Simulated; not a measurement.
**Single-point calculation of SiF₂**

System: SiF₂, SMILES F[Si]F.
Method: FCI/cc-pVTZ-PP, RHF.

The geometry comes from this level: PBE0-D4/def2-TZVP.

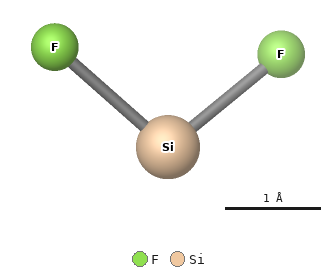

**Figure 1.** The structure as given in the input (ball-and-stick view, seen at a tilt). Bond lengths as drawn: F–Si 1.60 Å.

**Input file**
```yaml
basis:
  gaussian:
    orbitals: cc-pVTZ-PP
crystal:
  periodic: [false, false, false]
  atoms:
    - {symbol: F, position_ang: [0.166300, 1.246800, 0.229400]}
    - {symbol: Si, position_ang: [-0.594900, -0.046400, -0.330100]}
    - {symbol: F, position_ang: [0.428600, -1.200400, 0.100700]}
scf:
  lower_state_search: light
correlation:
  method: fci
accuracy: high
```

Hardware: 1 thread of Intel Xeon @ 2.90GHz (Ice Lake), 128 GiB of memory available, shared host.

Command:
```bash
dft run run.yaml --threads 1 --pin off --max-ram 2610MiB --events-out events.jsonl --progress --plain --runs-dir runs
```

**What the program printed**
```
Functional definition: HF
  name "HF"
  exchange = exact_x
  correlation = 0
Error: pseudopotentials/gaussian/cc-pvtz-pp.bse: the basis set cc-pVTZ-PP has no functions for F
```

**Outcome**

```csv
quantity,value
outcome,refused by the program
```

**What went wrong**

Some settings of this run were drawn to be unusual or wrong (basis set to cc-pVTZ-PP (from STO-6G)). The program refused the input: “pseudopotentials/gaussian/cc-pvtz-pp.bse: the basis set cc-pVTZ-PP has no functions for F”

Cost: the run behind this (3 atoms in its input) lasted 0.04 s of wall time on one thread of Intel Xeon Platinum 8375C (Ice Lake). The machine was shared, and the program was a development build.
